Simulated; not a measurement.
**B3Ir: a trial structure relaxed**

Where does B3Ir go from the start given, Ni3Sn (D0_19) type (P6_3/mmc, No. 194)?

Computed with an electronic-structure code (DFT PBE, scalar-relativistic, plane waves, PAW, unless a step's input says otherwise).

## 1. The starting structure

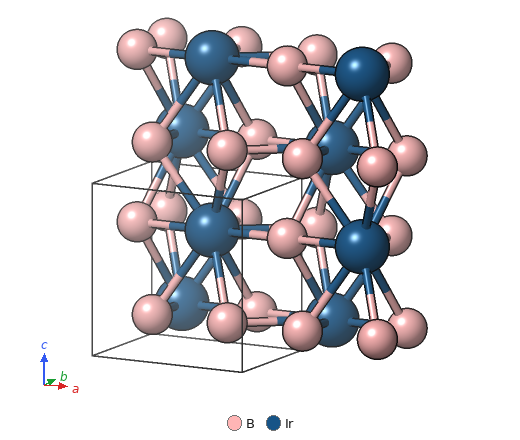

The starting structure, seen slightly off an axis (boron pink, iridium blue). 2×1×2 cells are drawn.

Coordinates:

```cif
data_structure
_symmetry_space_group_name_H-M 'P6_3/mmc'
_symmetry_Int_Tables_number 194
_cell_length_a 4.5763
_cell_length_b 4.5763
_cell_length_c 3.6732
_cell_angle_alpha 90.000
_cell_angle_beta 90.000
_cell_angle_gamma 120.000
_cell_volume 66.62
loop_
_atom_site_label
_atom_site_type_symbol
_atom_site_symmetry_multiplicity
_atom_site_Wyckoff_symbol
_atom_site_fract_x
_atom_site_fract_y
_atom_site_fract_z
_atom_site_occupancy
B1 B 6 h 0.83300 0.66600 0.25000 1
Ir1 Ir 2 c 0.33333 0.66667 0.25000 1
```

## 2. Probe: one point at the start

input.yaml

```yaml
crystal:
  lattice:
    - [4.5762672315, 0.0, 0.0]
    - [-2.2881336157, 3.963163677, 0.0]
    - [0.0, 0.0, 3.6731605361]
  atoms:
    - { symbol: B, position: [0.833, 0.666, 0.25] }
    - { symbol: B, position: [0.167, 0.833, 0.75] }
    - { symbol: B, position: [0.334, 0.167, 0.25] }
    - { symbol: B, position: [0.167, 0.334, 0.75] }
    - { symbol: B, position: [0.833, 0.167, 0.25] }
    - { symbol: B, position: [0.666, 0.833, 0.75] }
    - { symbol: Ir, position: [0.3333333333, 0.6666666667, 0.25] }
    - { symbol: Ir, position: [0.6666666667, 0.3333333333, 0.75] }
basis:
  ecutwfc: 420
kpoints:
  mp_grid: { grid: [6, 6, 6] }
hamiltonian:
  xc: pbe
scf:
  occupations: { method: gaussian, width: 0.1 }
  lower_state_search: "off"
output:
  forces: true
  stress: true
  eigenvalues: true
```

Launch:

```bash
$ dft run input.yaml --threads 1 --pin off --max-ram 2560MiB --backend cpu --events-out ev --progress --plain --runs-dir out
```

Log, shortened:

```text
Warning: RAYON_NUM_THREADS=1 ignored (pool sized by the plan → 1); use --threads N
[...]
Pseudopotentials: kind: paw
Pseudopotential: B, paw, valence charge 3, recommended cutoff 420 eV (normal), B.paw
Pseudopotential: Ir, paw, valence charge 17, recommended cutoff 420 eV (normal), Ir.paw
Functional definition: PBE
[...]
Crystal: 8 atoms, lattice volume = 66.618 Å³
Basis set: ecut = 420 eV, 1315 PW (Γ), exchange–correlation on 64×64×50 points (8 copies of the dense FFT grid, shifted against one another)
Bands: 34, of which v1, the nominal top of the filled ones, is band 26 counted from 1 (25 counted from 0)
Symmetry: 24 space group operations
Space group: P63/mmc (ITA 194), of the structure as read, at distance tolerance 4.1e-5 Å
[...]
Entropy (-TS):   -0.007523 eV (-0.940 meV/atom)
Fermi energy:    19.500770 eV
[...]
--- Forces (eV/Å), atoms counted from 1 ---
  atom   1  B      0.00000000     0.71775800     0.00000000
  atom   2  B     -0.62159666     0.35887900     0.00000000
  atom   3  B     -0.62159666    -0.35887900     0.00000000
  atom   4  B     -0.00000000    -0.71775800     0.00000000
  atom   5  B      0.62159666    -0.35887900     0.00000000
  atom   6  B      0.62159666     0.35887900     0.00000000
  atom   7  Ir    -0.00000000    -0.00000000     0.00000000
  atom   8  Ir     0.00000000     0.00000000     0.00000000
[...]
--- Stress (GPa, compression-positive) ---
       -6.349602      -0.000000       0.000000
       -0.000000      -6.349602       0.000000
        0.000000       0.000000      31.971618
  P = ⅓ Tr σ = 6.4241 GPa (64.241 kbar)
--- Band table (eV; the first three rows and the last of 28) ---
[...]
```

It took 3.6 s on 1 thread of Intel Xeon Platinum 8375C at 2.90GHz (Ice Lake), shared host; peak memory 0.4 GiB.

From the probe: pressure 6.4 GPa, largest force 0.72 eV/Å, gap on this mesh none (metal). Stress or forces are large, so a loose relaxation on a coarse mesh comes first.

## 3. Rough relaxation on the coarse mesh

Edit input.yaml of step 2 so:

```diff
@@ -27 +27,6 @@
   eigenvalues: true
+relax:
+  adjacent_minimum: "off"
+  f_tol: 0.04
+  max_steps: 70
+  cell: { stress_tol: 0.4 }
```

Launch:

```bash
$ dft run input.yaml --threads 1 --pin off --max-ram 2560MiB --backend cpu --events-out ev --progress --plain --runs-dir out
```

Log:

```text
Warning: RAYON_NUM_THREADS=1 ignored (pool sized by the plan → 1); use --threads N
Engine: dft, x86_64-unknown-linux-gnu
[... 4 set-up lines as earlier in the session ...]
  parameter kappa = 0.804
  parameter beta = 0.06672455060314922
  exchange = pbe_x(kappa = kappa, mu = beta*pi^2/3)
  correlation = pbe_c(beta = beta)
Crystal: 8 atoms, lattice volume = 66.618 Å³
Basis set: ecut = 420 eV, 1315 PW (Γ), exchange–correlation on 64×64×50 points (8 copies of the dense FFT grid, shifted against one another)
Bands: 34, of which v1, the nominal top of the filled ones, is band 26 counted from 1 (25 counted from 0)
[... 2 set-up lines as earlier in the session ...]
k-points: 28 of 216
Non-local potential: B, projectors of the file, l = 0: 2, l = 1: 2, l = 2: 1
Non-local potential: Ir, projectors of the file, l = 0: 3, l = 1: 2, l = 2: 2, l = 3: 1
PAW form: soft (Blöchl's): semilocal exchange-correlation on the pseudo side does not see the compensation charge
PAW one-centre angular grid: B, 110 points (default); XC on 64 Gauss nodes
PAW one-centre angular grid: Ir, 590 points (default); XC on 64 Gauss nodes
Initial density: superposition of atomic densities (neutral atoms: chi_scale 0, normalization atom), corrected by the library's trained network
Initial wavefunctions: pseudopotential atomic-orbital guess
Functional: x = pbe(κ = 0.804, μ = 0.2195149727645171), c = pbe(β = 0.06672455060314922)
SCF iter   1: F=—  HF=-24797.872986 eV  |F-HF|=—  |Δ(HF+E_count)|=         —  Δρ=1.40e-2  dr2=5.08e-2  ethr=1.77e-3  ⟨swp⟩=4.9  Hψ=3656  notcnv=0
preconditioner: auto → Resta (q_TF=auto, 2.618 Å⁻¹)  ε∞=9.7  [insulator: Δε(μ)=0.187 eV  Ē_g=9.267 eV  σ=0.100 eV  W_gap=0.68  n_scr=20 (ndim 8)  ℏωp=27.3 eV  f_vac=0.000  D(μ)=1.52/eV (n_scr^D=8)  ε∞_Penn≈9.7]
SCF iter   2: F=—  HF=-24797.872427 eV  |F-HF|=—  |Δ(HF+E_count)|=   5.59e-4  Δρ=7.86e-3  dr2=1.55e-2  ethr=9.77e-5  ⟨swp⟩=1.0  Hψ=1176  notcnv=0
SCF iter   3: F=—  HF=-24797.872554 eV  |F-HF|=—  |Δ(HF+E_count)|=   1.26e-4  Δρ=5.41e-4  dr2=8.92e-5  ethr=2.98e-5  ⟨swp⟩=1.4  Hψ=1073  notcnv=0
SCF iter   4: F=—  HF=-24797.872560 eV  |F-HF|=—  |Δ(HF+E_count)|=   6.70e-6  Δρ=1.26e-4  dr2=3.18e-6  ethr=1.72e-7  ⟨swp⟩=1.9  Hψ=1254  notcnv=0
iter 5 did not close the SCF: its close was put off for the readings that it lacked (scf_convergence_deferred on its scf_iter line)
SCF iter   5: F=-24797.872561 eV  HF=-24797.872561 eV  |F-HF|=7.17e-9  |Δ(HF+E_count)|=   6.85e-7  Δρ=1.06e-5  dr2=4.57e-8  ethr=6.11e-9  ⟨swp⟩=1.7  Hψ=1145  notcnv=0
SCF iter   6: F=-24797.872561 eV  HF=-24797.872561 eV  |F-HF|=1.06e-10  |Δ(HF+E_count)|=   8.16e-9  Δρ=1.16e-6  dr2=6.36e-10  ethr=8.80e-11  ⟨swp⟩=5.7  Hψ=3379  notcnv=0
SCF 1 converged in 6 iterations: F = -24797.872561 eV  dr2 = 6.36e-10
relax step   1: F+E_penalty+E_count = -24797.87256094 eV  Δ(F+E_penalty+E_count) = +0.000e0 eV  max|allowed force component| = 7.178e-1 eV/Å  Δτ_max = 0.0000 Å  P = +6.424 GPa  Ω = 66.618 Å³  (6 SCF iters, dr2 threshold 1.00e-7 eV, accepted)
[... from here on, the SCF cycles and remarks between the steps are left out, and one step in 2 is shown ...]
relax step   2: F+E_penalty+E_count = -24798.57672588 eV  Δ(F+E_penalty+E_count) = -7.042e-1 eV  max|allowed force component| = 4.169e-1 eV/Å  Δτ_max = 0.0204 Å  P = +0.780 GPa  Ω = 67.493 Å³  energy of the carried Pulay correction = -1.475e-3 eV  (6 SCF iters, dr2 threshold 8.00e-7 eV, accepted)
relax step   4: F+E_penalty+E_count = -24799.54218833 eV  Δ(F+E_penalty+E_count) = -4.195e-1 eV  max|allowed force component| = 7.590e-1 eV/Å  Δτ_max = 0.0324 Å  P = +3.512 GPa  Ω = 68.453 Å³  energy of the carried Pulay correction = -3.072e-3 eV  (6 SCF iters, dr2 threshold 8.00e-7 eV, accepted)
relax step   6: F+E_penalty+E_count = -24800.00100220 eV  Δ(F+E_penalty+E_count) = +1.065e-1 eV  max|allowed force component| = 1.976e0 eV/Å  Δτ_max = 0.1505 Å  P = +7.395 GPa  Ω = 72.926 Å³  energy of the carried Pulay correction = -1.023e-2 eV  (6 SCF iters, dr2 threshold 8.00e-7 eV, rejected (line search))
relax step   8: F+E_penalty+E_count = -24800.37212585 eV  Δ(F+E_penalty+E_count) = -1.111e-2 eV  max|allowed force component| = 1.135e-2 eV/Å  Δτ_max = 0.0150 Å  P = +0.134 GPa  Ω = 71.871 Å³  energy of the carried Pulay correction = -8.581e-3 eV  (6 SCF iters, dr2 threshold 8.00e-7 eV, accepted)
relax step  10: F+E_penalty+E_count = -24800.50050703 eV  Δ(F+E_penalty+E_count) = -3.084e-2 eV  max|allowed force component| = 1.994e-2 eV/Å  Δτ_max = 0.0022 Å  P = +1.380 GPa  Ω = 72.712 Å³  energy of the carried Pulay correction = -1.076e-3 eV  (6 SCF iters, dr2 threshold 8.00e-7 eV, accepted)
relax step  12: F+E_penalty+E_count = -24800.59924180 eV  Δ(F+E_penalty+E_count) = -3.839e-2 eV  max|allowed force component| = 1.984e-2 eV/Å  Δτ_max = 0.0065 Å  P = +0.495 GPa  Ω = 76.792 Å³  energy of the carried Pulay correction = -7.908e-3 eV  (6 SCF iters, dr2 threshold 8.00e-7 eV, accepted)
relax step  14: F+E_penalty+E_count = -24800.64860529 eV  Δ(F+E_penalty+E_count) = -2.463e-2 eV  max|allowed force component| = 8.161e-2 eV/Å  Δτ_max = 0.0104 Å  P = +0.828 GPa  Ω = 80.607 Å³  energy of the carried Pulay correction = -1.717e-2 eV  (6 SCF iters, dr2 threshold 8.00e-7 eV, accepted)
relax step  16: F+E_penalty+E_count = -24800.65643104 eV  Δ(F+E_penalty+E_count) = +5.422e-3 eV  max|allowed force component| = 6.289e-2 eV/Å  Δτ_max = 0.0052 Å  P = -1.928 GPa  Ω = 82.980 Å³  energy of the carried Pulay correction = -2.425e-2 eV  (6 SCF iters, dr2 threshold 8.00e-7 eV, rejected (line search))
relax step  18: F+E_penalty+E_count = -24800.79673348 eV  Δ(F+E_penalty+E_count) = -1.346e-1 eV  max|allowed force component| = 3.786e-3 eV/Å  Δτ_max = 0.0000 Å  P = +1.719 GPa  Ω = 82.509 Å³  stress off target by 5.29e0 GPa  SCF on the basis re-selected at this cell (its energy is not comparable with the rows above)  (6 SCF iters)
relax step  20: F+E_penalty+E_count = -24800.92398002 eV  Δ(F+E_penalty+E_count) = -7.830e-2 eV  max|allowed force component| = 3.113e-2 eV/Å  Δτ_max = 0.0152 Å  P = +2.471 GPa  Ω = 84.778 Å³  energy of the carried Pulay correction = -2.810e-3 eV  (6 SCF iters, dr2 threshold 8.00e-7 eV, accepted)
relax step  22: F+E_penalty+E_count = -24801.10702326 eV  Δ(F+E_penalty+E_count) = -9.164e-2 eV  max|allowed force component| = 9.972e-2 eV/Å  Δτ_max = 0.0202 Å  P = +1.541 GPa  Ω = 88.940 Å³  energy of the carried Pulay correction = -9.864e-3 eV  (6 SCF iters, dr2 threshold 8.00e-7 eV, accepted)
relax step  24: F+E_penalty+E_count = -24801.29658675 eV  Δ(F+E_penalty+E_count) = -9.334e-2 eV  max|allowed force component| = 1.598e-1 eV/Å  Δτ_max = 0.0257 Å  P = +1.788 GPa  Ω = 92.558 Å³  energy of the carried Pulay correction = -1.805e-2 eV  (6 SCF iters, dr2 threshold 8.00e-7 eV, accepted)
relax step  26: F+E_penalty+E_count = -24801.37151511 eV  Δ(F+E_penalty+E_count) = -1.554e-2 eV  max|allowed force component| = 8.528e-2 eV/Å  Δτ_max = 0.0360 Å  P = -0.954 GPa  Ω = 95.278 Å³  energy of the carried Pulay correction = -2.561e-2 eV  (6 SCF iters, dr2 threshold 8.00e-7 eV, accepted)
relax step  28: F+E_penalty+E_count = -24801.39135611 eV  Δ(F+E_penalty+E_count) = -1.984e-2 eV  max|allowed force component| = 8.858e-2 eV/Å  Δτ_max = 0.0420 Å  P = -0.653 GPa  Ω = 95.052 Å³  energy of the carried Pulay correction = -2.500e-2 eV  (7 SCF iters, accepted)
relax step  30: F+E_penalty+E_count = -24801.41314289 eV  Δ(F+E_penalty+E_count) = -1.935e-3 eV  max|allowed force component| = 1.123e-2 eV/Å  Δτ_max = 0.0286 Å  P = -0.904 GPa  Ω = 95.203 Å³  energy of the carried Pulay correction = -2.561e-2 eV  (6 SCF iters, dr2 threshold 1.51e-7 eV, accepted)
relax step  32: F+E_penalty+E_count = -24801.41953771 eV  Δ(F+E_penalty+E_count) = -2.930e-3 eV  max|allowed force component| = 1.862e-2 eV/Å  Δτ_max = 0.0098 Å  P = +0.175 GPa  Ω = 94.159 Å³  energy of the carried Pulay correction = -2.272e-2 eV  (7 SCF iters, accepted)
relax step  34: F+E_penalty+E_count = -24801.52072662 eV  Δ(F+E_penalty+E_count) = -8.513e-2 eV  max|allowed force component| = 9.707e-2 eV/Å  Δτ_max = 0.0555 Å  P = +1.508 GPa  Ω = 91.912 Å³  energy of the carried Pulay correction = -1.692e-2 eV  (6 SCF iters, dr2 threshold 8.00e-7 eV, accepted)
relax step  36: F+E_penalty+E_count = -24801.63798248 eV  Δ(F+E_penalty+E_count) = -2.621e-2 eV  max|allowed force component| = 7.854e-1 eV/Å  Δτ_max = 0.0590 Å  P = +1.190 GPa  Ω = 88.946 Å³  energy of the carried Pulay correction = -1.059e-2 eV  (6 SCF iters, dr2 threshold 8.00e-7 eV, accepted)
relax step  38: F+E_penalty+E_count = -24801.84125020 eV  Δ(F+E_penalty+E_count) = -6.634e-2 eV  max|allowed force component| = 6.243e-2 eV/Å  Δτ_max = 0.0122 Å  P = -0.856 GPa  Ω = 84.719 Å³  energy of the carried Pulay correction = -3.362e-3 eV  (6 SCF iters, dr2 threshold 8.00e-7 eV, accepted)
relax step  40: F+E_penalty+E_count = -24801.94147716 eV  Δ(F+E_penalty+E_count) = -3.815e-2 eV  max|allowed force component| = 4.666e-2 eV/Å  Δτ_max = 0.0086 Å  P = -0.022 GPa  Ω = 80.669 Å³  energy of the carried Pulay correction = +1.403e-3 eV  (6 SCF iters, dr2 threshold 8.00e-7 eV, accepted)
relax step  42: F+E_penalty+E_count = -24801.94770819 eV  Δ(F+E_penalty+E_count) = -1.765e-3 eV  max|allowed force component| = 3.609e-3 eV/Å  Δτ_max = 0.0038 Å  P = -0.365 GPa  Ω = 79.652 Å³  energy of the carried Pulay correction = +2.288e-3 eV  (6 SCF iters, dr2 threshold 5.79e-7 eV, accepted)
relax step  44: F+E_penalty+E_count = -24801.94805182 eV  Δ(F+E_penalty+E_count) = -3.436e-4 eV  max|allowed force component| = 3.385e-4 eV/Å  Δτ_max = 0.0005 Å  P = +0.013 GPa  Ω = 79.483 Å³  energy of the carried Pulay correction = +2.464e-3 eV  (6 SCF iters, accepted)
relax step  45: F+E_penalty+E_count = -24801.94814494 eV  Δ(F+E_penalty+E_count) = -9.312e-5 eV  max|allowed force component| = 1.436e-4 eV/Å  Δτ_max = 0.0000 Å  P = +0.073 GPa  Ω = 79.483 Å³  stress off target by 1.24e-1 GPa  SCF on the basis re-selected at this cell (its energy is not comparable with the rows above)  (8 SCF iters)
[... 1 line left out ...]
SCF converged after 8 iterations
Free energy (F): -24801.948145 eV
Harris-Foulkes:  -24801.948145 eV  (|F-HF|=2.18e-11)
Internal energy: -24801.939453 eV  (E = F + TS)
E sigma→0 (E₀):  -24801.943799 eV
Entropy (-TS):   -0.008692 eV (-1.086 meV/atom)
Fermi energy:    13.879754 eV
--- Per-component energies (eV) ---
  E_band       = -415.131409
  E_kinetic    = 1526.482877
  E_local      = -3817.520819  (includes V_loc(G=0)·N_el)
  E_nonlocal   = 215.414703
  E_hartree    = 1482.442199
  E_xc         = -725.142014
  E_vxc        = -824.415087  (∫ρ·V_xc dr)
  E_paw        = -18918.289102  (= ΣΔE_a)
  E_vpaw       = -479.977548  (= ΣTr[D̂ρ^β])
  E_aug_tail   = 0.000069  (compensation charges beyond the density's cutoff)
  E_ewald      = -4565.327366
  E_smearing   = -0.008692  (= −TS)
  E_closure    = -0.000000  (closes the sum)
  Σ components = -24801.948145   (vs F -24801.948145, Δ=0.00e0)
--- Forces (eV/Å), atoms counted from 1 ---
  atom   1  B     -0.00000000    -0.00014363     0.00000000
  atom   2  B      0.00012439    -0.00007182     0.00000000
  atom   3  B      0.00012439     0.00007182     0.00000000
  atom   4  B      0.00000000     0.00014363     0.00000000
  atom   5  B     -0.00012439     0.00007182     0.00000000
  atom   6  B     -0.00012439    -0.00007182     0.00000000
  atom   7  Ir     0.00000000    -0.00000000     0.00000000
  atom   8  Ir    -0.00000000     0.00000000     0.00000000
  max |Σ_I F_I| component: 1.02e-16 eV/Å
--- Stress (GPa, compression-positive) ---
        0.124120      -0.000000       0.000000
       -0.000000       0.124120       0.000000
        0.000000       0.000000      -0.029424
  P = ⅓ Tr σ = 0.0729 GPa (0.729 kbar)
--- Band table (eV; the first three rows and the last of 28) ---
[... 4 lines left out ...]
--- Relaxed structure (42 steps of the walk, 38 accepted, 3 SCFs on fresh bases) ---
  F+E_penalty+E_count = -24801.94814494 eV   max|allowed force component| = 1.436e-4 eV/Å   (the final SCF, on the basis selected at the relaxed cell)
  cell:  # Å, volume = 79.4826 Å³
    - [4.293522803440475, -2.7084092237571592e-11, 0.0]
    - [-2.1467614016967826, 3.718299819520775, 0.0]
    - [0.0, 0.0, 4.978678880942052]
  atoms:
    - { symbol: B, position: [0.7985952839618311, 0.5971905679236624, 0.24999999999999997] }
    - { symbol: B, position: [0.20140471603816898, 0.7985952839618312, 0.75] }
    - { symbol: B, position: [0.4028094320763377, 0.2014047160381688, 0.24999999999999997] }
    - { symbol: B, position: [0.2014047160381688, 0.40280943207633757, 0.75] }
    - { symbol: B, position: [0.7985952839618311, 0.20140471603816884, 0.24999999999999997] }
    - { symbol: B, position: [0.5971905679236623, 0.7985952839618307, 0.75] }
    - { symbol: Ir, position: [0.33333333333333337, 0.6666666666666667, 0.24999999999999997] }
    - { symbol: Ir, position: [0.6666666666666669, 0.33333333333333326, 0.75] }
```

Run time: 2.8 min. Hardware: 1 thread of Intel Xeon Platinum 8375C at 2.90GHz (Ice Lake), shared host; peak memory 0.43 GiB.

Step by step:

```
step  E - E(step 1) (eV/cell)  largest force component (eV/Å)  pressure (GPa)  volume (Å³)
   1                   0.0000                          0.7178            6.42        66.62
   2                  -0.7042                          0.4169            0.78        67.49
   3                  -1.2501                          0.5177            9.99        66.26
   4                  -1.6696                          0.7590            3.51        68.45
   5                  -2.2349                          0.7949            5.70        69.59
   6                  -2.1284                          1.9757            7.40        72.93
   7                  -2.4885                          0.2377           -1.13        72.01
   8                  -2.4996                          0.0113            0.13        71.87
   9                  -2.5971                          0.0129            1.84        71.87
  10                  -2.6279                          0.0199            1.38        72.71
  11                  -2.6883                          0.0324            1.41        74.63
  12                  -2.7267                          0.0198            0.50        76.79
  13                  -2.7514                          0.0451            1.06        78.62
  14                  -2.7760                          0.0816            0.83        80.61
  15                  -2.7893                          0.0487            0.53        82.39
  16                  -2.7839                          0.0629           -1.93        82.98
  17                  -2.7896                          0.0016           -0.05        82.51
  18                  -2.9242                          0.0038            1.72        82.51
  19                  -2.9731                          0.0413            2.09        83.43
  20                  -3.0514                          0.0311            2.47        84.78
  21                  -3.1428                          0.0347            2.12        86.84
  22                  -3.2345                          0.0997            1.54        88.94
  23                  -3.3307                          0.1547            1.48        90.81
  24                  -3.4240                          0.1598            1.79        92.56
  25                  -3.4834                          0.1079            0.61        94.82
  26                  -3.4990                          0.0853           -0.95        95.28
  27                  -3.4940                          0.2470            3.10        95.41
  28                  -3.5188                          0.0886           -0.65        95.05
  29                  -3.5386                          0.0491           -0.04        94.84
  30                  -3.5406                          0.0112           -0.90        95.20
  31                  -3.5440                          0.0053           -0.03        94.60
  32                  -3.5470                          0.0186            0.17        94.16
  33                  -3.5630                          0.0630            0.58        93.41
  34                  -3.6482                          0.0971            1.51        91.91
  35                  -3.7392                          0.1957           -1.09        90.53
  36                  -3.7654                          0.7854            1.19        88.95
  37                  -3.9024                          0.0825           -1.40        86.82
  38                  -3.9687                          0.0624           -0.86        84.72
  39                  -4.0308                          0.0171           -0.43        82.71
  40                  -4.0689                          0.0467           -0.02        80.67
  41                  -4.0734                          0.0105           -0.10        80.12
  42                  -4.0751                          0.0036           -0.37        79.65
  43                  -4.0735                          0.0017            1.52        78.72
  44                  -4.0755                          0.0003            0.01        79.48
  45                  -4.0756                          0.0001            0.07        79.48
```

Step 1 is the start. Steps 9, 18, 45 each repeat the geometry before them on a plane-wave basis chosen anew, so the energy can jump there without any move. Steps 6, 16, 27, 43 were tried and not accepted.

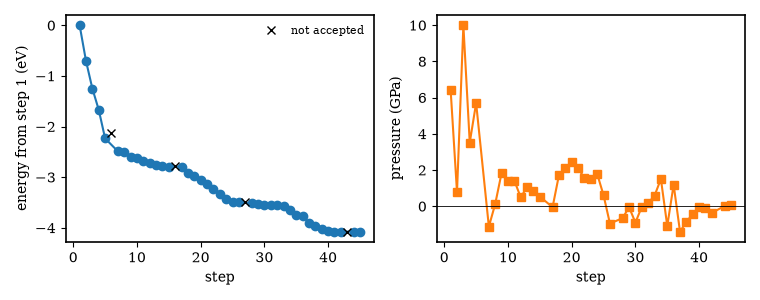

Energy and pressure along the relaxation.

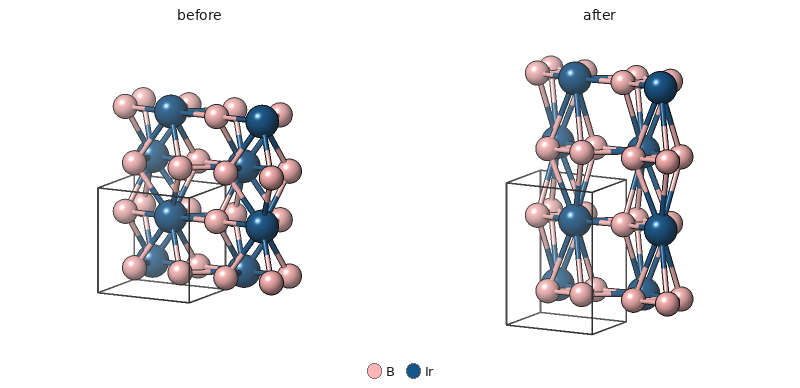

The structure before (left) and after (right) the relaxation, drawn at the same scale.

|  | before | after | change |
| --- | --- | --- | --- |
| a (Å) | 4.576 | 4.294 | -6.2 % |
| b (Å) | 4.576 | 4.294 | -6.2 % |
| c (Å) | 3.673 | 4.979 | +35.5 % |
| volume (Å³/atom) | 8.33 | 9.94 | +19.3 % |
| shortest distance (Å) | 2.261 | 1.699 | -24.8 % |
| space group (0.01 Å) | P6_3/mmc | P6_3/mmc | same |

The run keeps the 24 symmetry operations of the start, so it could not have lowered the symmetry.

(Part 1 of 3 ends here.)
